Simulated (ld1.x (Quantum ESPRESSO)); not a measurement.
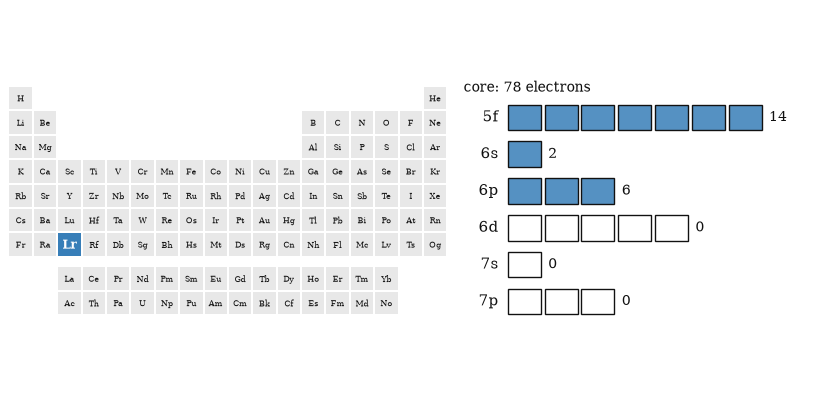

Figure 1. Left, the place of lawrencium in the periodic table; right, the valence shells of the reference configuration: a box for each of the 2l + 1 orbitals, shaded by the share of the shell that is filled, with the electron count at the right. The shells are those of the unaltered input.

# Pseudopotential generation for Lr

- system: lawrencium (Lr, Z = 103), core [Xe] 4f14 5d10, reference valence 5f14 6s2 6p6 6d0 7s0 7p0 (an ion of charge +3), valence charge 25. (This line and the method describe the unaltered input from which the odd one was made.)
- method: TM potential, PBEsol, scalar-relativistic, made with ld1.x (Quantum ESPRESSO) 7.5

### Input file
```
 &input
   title='Lr', zed=103., rel=1, dft='PBESOL', iswitch=3,
   config='[Rn] 5f14 6d0 7s0 7p0',
   nld=4, rlderiv=2.20, eminld=-9.0, emaxld=5.0, deld=0.04
 /
 &inputp
   pseudotype=2, tm=.true., lloc=0,
   nlcc=.true., new_core_ps=.true.,
   file_wfcaegen='ae.wfc', file_wfcncgen='nc.wfc', file_beta='beta', file_chi='chi'
 /
4
6P  2  1   6.00   0.00  1.85  1.85  0.0
6D  3  2   0.00   0.00  2.00  2.00  0.0
5F  4  3  14.00   0.00  0.95  0.95  0.0
6S  1  0   2.00   0.00  1.55  1.55  0.0
 &test
   configts(1)='5f14 6s2 6p6 6d0 7s0 7p0'
 /
```

Run as:
```bash
ld1.x < Lr.in > Lr.out
```

### The program's output
```
     Program LD1 v.7.5
     --------------------------- All-electron run ----------------------------

     Lr
     scalar relativistic calculation

     atomic number is103.00
     dft =PBESOL   lsd =0 sic =0 latt =0  beta=0.20 tr2=1.0E-14
     Exchange-correlation= PBESOL
                           (   1   4  10   8   0   0   0)
     mesh =1301 r(mesh) = 101.01520 a.u. xmin = -7.00 dx = 0.01250
     1 Ry =  13.60569312 eV, c = 137.03599908

     n l     nl                  e(Ry)          e(Ha)          e(eV)
     1 0     1S 1( 2.00)    -11342.9284     -5671.4642   -154328.4034
     2 0     2S 1( 2.00)     -2220.8859     -1110.4429    -30216.6919
     2 1     2P 1( 6.00)     -1752.9110      -876.4555    -23849.5690
     3 0     3S 1( 2.00)      -581.4171      -290.7086     -7910.5830
     3 1     3P 1( 6.00)      -454.9454      -227.4727     -6189.8474
     4 0     4S 1( 2.00)      -158.8114       -79.4057     -2160.7393
     4 1     4P 1( 6.00)      -117.7936       -58.8968     -1602.6634
     3 2     3D 1(10.00)      -365.4588      -182.7294     -4972.3203
     5 0     5S 1( 2.00)       -38.6296       -19.3148      -525.5831
     5 1     5P 1( 6.00)       -25.3606       -12.6803      -345.0490
     4 2     4D 1(10.00)       -83.6942       -41.8471     -1138.7176
     6 0     6S 1( 2.00)        -7.1356        -3.5678       -97.0854
     5 2     5D 1(10.00)       -13.5095        -6.7547      -183.8054
     4 3     4F 1(14.00)       -49.8725       -24.9362      -678.5495
     6 1     6P 1( 6.00)        -4.0769        -2.0384       -55.4690
     5 3     5F 1(14.00)        -2.7620        -1.3810       -37.5796
     6 2     6D 1( 0.00)        -1.7366        -0.8683       -23.6277
     7 0     7S 1( 0.00)        -1.8663        -0.9331       -25.3921
     7 1     7P 1( 0.00)        -1.2724        -0.6362       -17.3116

     final scf error:  1.5E-15 reached in  28 iterations

     Etot =  -75078.201467 Ry,  -37539.100734 Ha,-1021490.969388 eV

     Ekin =   94064.038680 Ry,   47032.019340 Ha, 1279806.444185 eV
     Encl = -195243.798714 Ry,  -97621.899357 Ha,-2656427.209476 eV
     Eh   =   27248.845008 Ry,   13624.422504 Ha,  370739.423141 eV
     Exc  =   -1147.286441 Ry,    -573.643220 Ha,  -15609.627238 eV

     normalization and overlap integrals

     s(1S/1S) =  1.000000  <r> =   0.0114  <r2> =    0.0002  r(max) =   0.0064
     s(2S/2S) =  1.000000  <r> =   0.0478  <r2> =    0.0027  r(max) =   0.0399
     s(2P/2P) =  1.000000  <r> =   0.0463  <r2> =    0.0026  r(max) =   0.0356
     s(3S/3S) =  1.000000  <r> =   0.1238  <r2> =    0.0176  r(max) =   0.1139
     s(3P/3P) =  1.000000  <r> =   0.1312  <r2> =    0.0200  r(max) =   0.1213
     s(4S/4S) =  1.000000  <r> =   0.2654  <r2> =    0.0795  r(max) =   0.2535
     s(4P/4P) =  1.000000  <r> =   0.2918  <r2> =    0.0966  r(max) =   0.2767
     s(3D/3D) =  1.000000  <r> =   0.1202  <r2> =    0.0169  r(max) =   0.0993
     s(5S/5S) =  1.000000  <r> =   0.5342  <r2> =    0.3190  r(max) =   0.5106
     s(5P/5P) =  1.000000  <r> =   0.6104  <r2> =    0.4182  r(max) =   0.5786
     s(4D/4D) =  1.000000  <r> =   0.3013  <r2> =    0.1043  r(max) =   0.2802
     s(6S/6S) =  1.000000  <r> =   1.1680  <r2> =    1.5239  r(max) =   1.0674
     s(5D/5D) =  1.000000  <r> =   0.7021  <r2> =    0.5598  r(max) =   0.6394
     s(4F/4F) =  1.000000  <r> =   0.2898  <r2> =    0.0973  r(max) =   0.2382
     s(6P/6P) =  1.000000  <r> =   1.4837  <r2> =    2.4729  r(max) =   1.3202
     s(5F/5F) =  1.000000  <r> =   0.9822  <r2> =    1.1668  r(max) =   0.7617
     s(6D/6D) =  1.000000  <r> =   2.2419  <r2> =    5.7384  r(max) =   1.8734
     s(7S/7S) =  1.000000  <r> =   2.8053  <r2> =    8.7401  r(max) =   2.5607
     s(7P/7P) =  1.000000  <r> =   3.6132  <r2> =   14.5134  r(max) =   3.3293

     ------------------------ End of All-electron run ------------------------

     --------------------- Generating NC pseudopotential ---------------------

      Generating local pot.: lloc=0, matching radius rcloc =   1.5500

      Computing core charge for nlcc:

       r > 0.71 : true rho core
      Core charge pseudized with two Bessel functions
      Integrated core pseudo-charge :  30.19

      Wfc   6P  rcut= 1.850  Using Troullier-Martins method

      Wfc   6D  rcut= 1.994  Using Troullier-Martins method

      Wfc   5F  rcut= 0.942  Using Troullier-Martins method

     ------------------- End of pseudopotential generation -------------------

     --------------------------- All-electron run ----------------------------

     Lr
     scalar relativistic calculation

     atomic number is103.00
     dft =PBESOL   lsd =0 sic =0 latt =0  beta=0.20 tr2=1.0E-14
     Exchange-correlation= PBESOL
                           (   1   4  10   8   0   0   0)
     mesh =1301 r(mesh) = 101.01520 a.u. xmin = -7.00 dx = 0.01250
     1 Ry =  13.60569312 eV, c = 137.03599908

     n l     nl                  e(Ry)          e(Ha)          e(eV)
     1 0     1S 1( 2.00)    -11342.9284     -5671.4642   -154328.4034
     2 0     2S 1( 2.00)     -2220.8859     -1110.4429    -30216.6919
     2 1     2P 1( 6.00)     -1752.9110      -876.4555    -23849.5690
     3 0     3S 1( 2.00)      -581.4171      -290.7086     -7910.5830
     3 1     3P 1( 6.00)      -454.9454      -227.4727     -6189.8474
     4 0     4S 1( 2.00)      -158.8114       -79.4057     -2160.7393
     4 1     4P 1( 6.00)      -117.7936       -58.8968     -1602.6634
     3 2     3D 1(10.00)      -365.4588      -182.7294     -4972.3203
     5 0     5S 1( 2.00)       -38.6296       -19.3148      -525.5831
     5 1     5P 1( 6.00)       -25.3606       -12.6803      -345.0490
     4 2     4D 1(10.00)       -83.6942       -41.8471     -1138.7176
     6 0     6S 1( 2.00)        -7.1356        -3.5678       -97.0854
     5 2     5D 1(10.00)       -13.5095        -6.7547      -183.8054
     4 3     4F 1(14.00)       -49.8725       -24.9362      -678.5495
     6 1     6P 1( 6.00)        -4.0769        -2.0384       -55.4690
     5 3     5F 1(14.00)        -2.7620        -1.3810       -37.5796
     6 2     6D 1( 0.00)        -1.7366        -0.8683       -23.6277
     7 0     7S 1( 0.00)        -1.8663        -0.9331       -25.3921
     7 1     7P 1( 0.00)        -1.2724        -0.6362       -17.3116

     final scf error:  1.5E-15 reached in  28 iterations

     Etot =  -75078.201467 Ry,  -37539.100734 Ha,-1021490.969388 eV

     Ekin =   94064.038680 Ry,   47032.019340 Ha, 1279806.444185 eV
     Encl = -195243.798714 Ry,  -97621.899357 Ha,-2656427.209476 eV
     Eh   =   27248.845008 Ry,   13624.422504 Ha,  370739.423141 eV
     Exc  =   -1147.286441 Ry,    -573.643220 Ha,  -15609.627238 eV

     normalization and overlap integrals

     s(1S/1S) =  1.000000  <r> =   0.0114  <r2> =    0.0002  r(max) =   0.0064
     s(2S/2S) =  1.000000  <r> =   0.0478  <r2> =    0.0027  r(max) =   0.0399
     s(2P/2P) =  1.000000  <r> =   0.0463  <r2> =    0.0026  r(max) =   0.0356
     s(3S/3S) =  1.000000  <r> =   0.1238  <r2> =    0.0176  r(max) =   0.1139
     s(3P/3P) =  1.000000  <r> =   0.1312  <r2> =    0.0200  r(max) =   0.1213
     s(4S/4S) =  1.000000  <r> =   0.2654  <r2> =    0.0795  r(max) =   0.2535
     s(4P/4P) =  1.000000  <r> =   0.2918  <r2> =    0.0966  r(max) =   0.2767
     s(3D/3D) =  1.000000  <r> =   0.1202  <r2> =    0.0169  r(max) =   0.0993
     s(5S/5S) =  1.000000  <r> =   0.5342  <r2> =    0.3190  r(max) =   0.5106
     s(5P/5P) =  1.000000  <r> =   0.6104  <r2> =    0.4182  r(max) =   0.5786
     s(4D/4D) =  1.000000  <r> =   0.3013  <r2> =    0.1043  r(max) =   0.2802
     s(6S/6S) =  1.000000  <r> =   1.1680  <r2> =    1.5239  r(max) =   1.0674
     s(5D/5D) =  1.000000  <r> =   0.7021  <r2> =    0.5598  r(max) =   0.6394
     s(4F/4F) =  1.000000  <r> =   0.2898  <r2> =    0.0973  r(max) =   0.2382
     s(6P/6P) =  1.000000  <r> =   1.4837  <r2> =    2.4729  r(max) =   1.3202
     s(5F/5F) =  1.000000  <r> =   0.9822  <r2> =    1.1668  r(max) =   0.7617
     s(6D/6D) =  1.000000  <r> =   2.2419  <r2> =    5.7384  r(max) =   1.8734
     s(7S/7S) =  1.000000  <r> =   2.8053  <r2> =    8.7401  r(max) =   2.5607
     s(7P/7P) =  1.000000  <r> =   3.6132  <r2> =   14.5134  r(max) =   3.3293

     ------------------------ End of All-electron run ------------------------

     Computing logarithmic derivative in   2.19030
     Computing logarithmic derivative in   2.19030
     Computing the partial wave expansion
       no projector for channel:   0
     R is outside the sphere for l=    1 j= 0.00
     R is outside the sphere for l=    2 j= 0.00
     R is outside the sphere for l=    3 j= 0.00

     ---------------------- Testing the pseudopotential ----------------------

     Lr
     scalar relativistic calculation

     atomic number is103.00   valence charge is 25.00
     dft =PBESOL   lsd =0 sic =0 latt =0  beta=0.20 tr2=1.0E-14
     mesh =1301 r(mesh) = 101.01520 xmin = -7.00 dx = 0.01250

     n l     nl             e AE (Ry)        e PS (Ry)    De AE-PS (Ry)
     4 3     5F   1(14.00)       -2.76205       -2.76182       -0.00023
     1 0     6S   1( 2.00)       -7.13565       -7.13566        0.00001
     2 1     6P   1( 6.00)       -4.07690       -4.07691        0.00001
     3 2     6D   1( 0.00)       -1.73661       -1.73660       -0.00000
     2 0     7S   1( 0.00)       -1.86629       -1.93181        0.06552  !
     3 1     7P   1( 0.00)       -1.27238       -1.28268        0.01030  !

     eps = 3.3E-15  iter = 12

     Etot =  -75078.201467 Ry,  -37539.100734 Ha,-1021490.969388 eV
     Etotps =  -567.219790 Ry,    -283.609895 Ha,   -7717.418402 eV

     Ekin =     338.758272 Ry,     169.379136 Ha,    4609.041091 eV
     Encl =    -885.710161 Ry,    -442.855081 Ha,  -12050.700652 eV
     Ehrt =     383.894288 Ry,     191.947144 Ha,    5223.147877 eV
     Ecxc =    -166.934631 Ry,     -83.467315 Ha,   -2271.261359 eV
     (Ecc =    -112.887922 Ry,     -56.443961 Ha,   -1535.918422 eV)
     Epseu=    -237.227558 Ry,    -118.613779 Ha,   -3227.645359 eV

     ---------------------- End of pseudopotential test ----------------------
```

### What the run reported

```tsv
quantity	value
outcome	generated
hardware	1 CPU thread, shared host
wall time	0.75 s
```

### What is odd here

One thing in this input was made odd on purpose: file_pseudopw left out. The program ran to the end. The all-electron atom is untouched: its total energy equals that from the unaltered input (−75078.2015 Ry). The pseudo-atom's energy and levels in the reference configuration are also those from the unaltered input, so the oddity leaves no trace there. The pseudo-atom meets the occupied all-electron levels that the test lists within 0.00023 Ry. In the reference test the empty 7s level comes out at −1.932 Ry against −1.866 Ry all-electron. No test for ghost states or cutoffs was run on this potential, so its soundness isn't shown.
